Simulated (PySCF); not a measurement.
C₇H₁₁F: excited-state calculation

The run: excited-state calculation of C₇H₁₁F. Method and program: TDA B97-2/def2-SVPD, vertical, IEF-PCM dichloromethane (non-equilibrium linear response), core orbitals frozen in the response (PySCF 2.14.0).

The geometry comes from this level: GFN2-xTB. It belongs to a series of runs on one base structure; here: solvent dichloromethane; B97-2/def2-SVPD; 25 states, TDA.

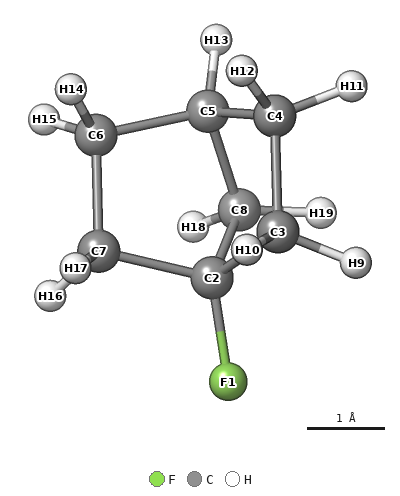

**Figure 1.** The input geometry (ball-and-stick view, seen at a tilt; atoms are numbered from 1 in the order of the input).

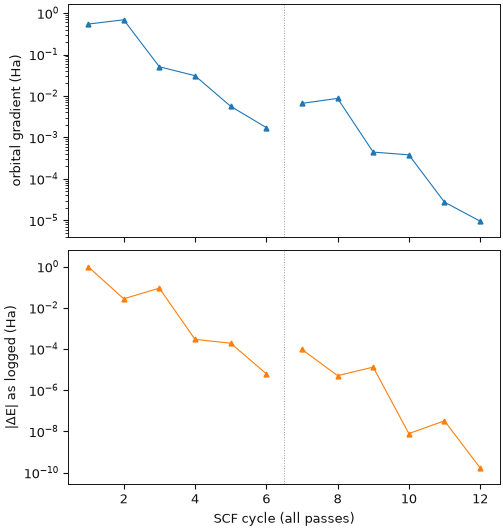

**Figure 2.** Convergence of the self-consistent field: orbital gradient and size of the energy change against the SCF cycle. The dotted line marks the change from a coarse to the final integration grid. The first 6 cycles use a coarse grid, the final grid takes over at cycle 7, and the field converges after 12 cycles in all.

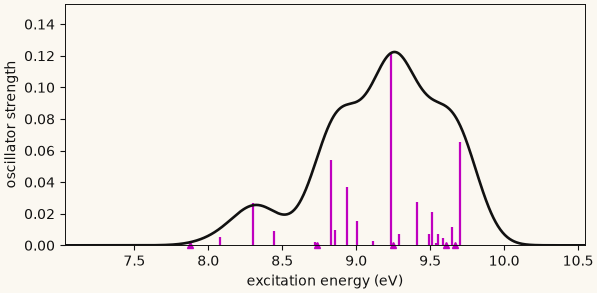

**Figure 3.** Computed excitations as sticks (degenerate states added up, dark ones marked on the axis), with a Gaussian envelope of 0.35 eV full width at half maximum, scaled to the tallest. Of the 25 states the lowest lies at 7.88 eV (f = 0.000); the strongest line is at 9.24 eV, or 134 nm (f = 0.122).

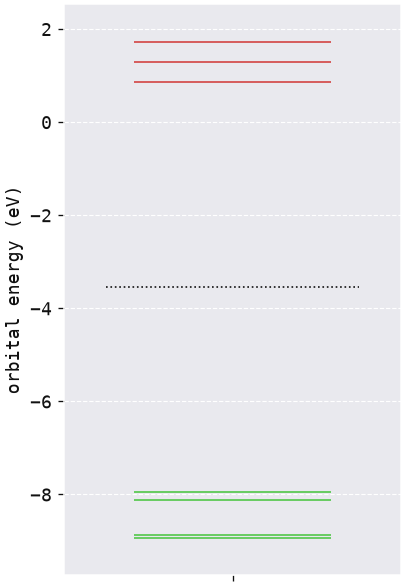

**Figure 4.** Orbital energies near the frontier; the dotted line parts filled from empty levels, and levels within 0.02 eV of each other stand side by side. Highest filled −7.94 eV, lowest empty 0.87 eV, 8.81 eV apart.

The input and output of the run follow.

### The input
```
{"job": {"kind": "uv", "xc": "B97-2", "basis": "def2-SVPD", "solvent": "dichloromethane", "nstates": 25, "ntriplets": 2, "tda": true}, "charge": 0, "multiplicity": 1}
F     -0.013790     0.929943    -2.334087
C     -0.010354     0.448311    -1.044676
C     -1.332084     0.698453    -0.314199
C     -1.255582    -0.311975     0.846607
C      0.095450    -1.007097     0.621917
C      1.217477    -0.011646     0.952148
C      1.147073     0.999703    -0.208234
C      0.167181    -1.063727    -0.903218
H     -2.167362     0.490681    -0.982925
H     -1.416662     1.729880     0.024393
H     -2.070671    -1.033448     0.793697
H     -1.301526     0.174505     1.819910
H      0.188535    -1.957302     1.145345
H      1.063806     0.461706     1.920906
H      2.183016    -0.516623     0.975110
H      2.060777     1.004954    -0.802483
H      0.953834     2.017780     0.126156
H      1.123362    -1.415294    -1.284582
H     -0.642283    -1.629554    -1.359244
```

The first line tells a small driver script what to run in PySCF; the rest is the geometry in Å.

Run as:
```bash
OMP_NUM_THREADS=1 python <driver script> task.json out
```

### Log
```
coarse grid: 15512 points
cycle   1  E = -372.7393257373  dE =  1.002e+00  |g| = 5.407e-01  |ddm| = 7.193e+00
cycle   2  E = -372.7120475492  dE =  2.728e-02  |g| = 6.872e-01  |ddm| = 1.933e+00
cycle   3  E = -372.8018559207  dE = -8.981e-02  |g| = 5.067e-02  |ddm| = 9.504e-01
cycle   4  E = -372.8021494527  dE = -2.935e-04  |g| = 3.083e-02  |ddm| = 1.071e-01
cycle   5  E = -372.8023405128  dE = -1.911e-04  |g| = 5.647e-03  |ddm| = 6.758e-02
cycle   6  E = -372.8023468053  dE = -6.292e-06  |g| = 1.733e-03  |ddm| = 2.447e-02
final grid: 149152 points
cycle   7  E = -372.8445465445  dE = -9.609e-05  |g| = 6.631e-03  |ddm| = 3.751e-01
cycle   8  E = -372.8445414833  dE =  5.061e-06  |g| = 8.759e-03  |ddm| = 2.699e-02
cycle   9  E = -372.8445546319  dE = -1.315e-05  |g| = 4.431e-04  |ddm| = 1.109e-02
cycle  10  E = -372.8445546398  dE = -7.809e-09  |g| = 3.816e-04  |ddm| = 2.228e-03
cycle  11  E = -372.8445546722  dE = -3.244e-08  |g| = 2.756e-05  |ddm| = 8.245e-04
cycle  12  E = -372.8445546724  dE = -1.675e-10  |g| = 9.597e-06  |ddm| = 1.030e-04
converged SCF energy = -372.8445546724

Static polarisability (au): isotropic 98.018, principal 95.684 98.817 99.554

Singlet excitations
state   eV       nm        f      main configurations
  1   7.8756    157.4   0.00008   H->L 0.99
  2   8.0787    153.5   0.00531   H-1->L 0.99
  3   8.3028    149.3   0.02664   H->L+1 0.98
  4   8.4461    146.8   0.00881   H-1->L+1 0.97
  5   8.7230    142.1   0.00213   H->L+3 0.48, H-2->L 0.47
  6   8.7356    141.9   0.00125   H->L+2 0.94
  7   8.8276    140.5   0.05377   H-2->L 0.50, H->L+3 0.46
  8   8.8586    140.0   0.00952   H-3->L 0.80, H-1->L+3 0.18
  9   8.9374    138.7   0.03708   H-1->L+2 0.93
 10   9.0079    137.6   0.01549   H-1->L+3 0.76, H-3->L 0.17
 11   9.1111    136.1   0.00272   H->L+4 0.89
 12   9.2370    134.2   0.12238   H-4->L 0.93
 13   9.2466    134.1   0.00007   H-3->L+1 0.85, H->L+6 0.08
 14   9.2870    133.5   0.00694   H-2->L+1 0.74, H-1->L+4 0.14
 15   9.4106    131.7   0.02394   H-1->L+4 0.76, H-2->L+1 0.12
 16   9.4111    131.7   0.00327   H-5->L 0.79
 17   9.4928    130.6   0.00697   H->L+7 0.97
 18   9.5097    130.4   0.02141   H->L+5 0.84
 19   9.5405    130.0   0.00148   H->L+8 0.60, H->L+6 0.28
 20   9.5543    129.8   0.00739   H->L+6 0.52, H->L+8 0.28
 21   9.5853    129.3   0.00457   H-1->L+7 0.73
 22   9.6053    129.1   0.00029   H-4->L+1 0.45, H-1->L+6 0.36, H-2->L+2 0.14
 23   9.6498    128.5   0.01139   H-2->L+2 0.76, H-1->L+6 0.10
 24   9.6711    128.2   0.00004   H-1->L+5 0.76
 25   9.6991    127.8   0.06530   H-2->L+3 0.48, H-3->L+2 0.33, H-6->L 0.08

Triplet excitations (Tamm-Dancoff, eV): 7.7953 8.0035
```

### Key numbers

```tsv
quantity	value
outcome	converged
total energy	−372.844555 hartree
HOMO	−7.94 eV
LUMO	0.87 eV
dipole moment	2.59 D
mean polarisability	98.02 a.u.
lowest singlet excitation	7.88 eV
hardware	1 CPU thread, shared host
wall time	42 s
peak memory	1.1 GiB
```

### Remarks

Settings chosen away from the usual ones: solvent dichloromethane; B97-2/def2-SVPD; 25 states, TDA.

Hardware used: one thread of Intel Xeon 6975P-C. The machine was shared with other jobs.
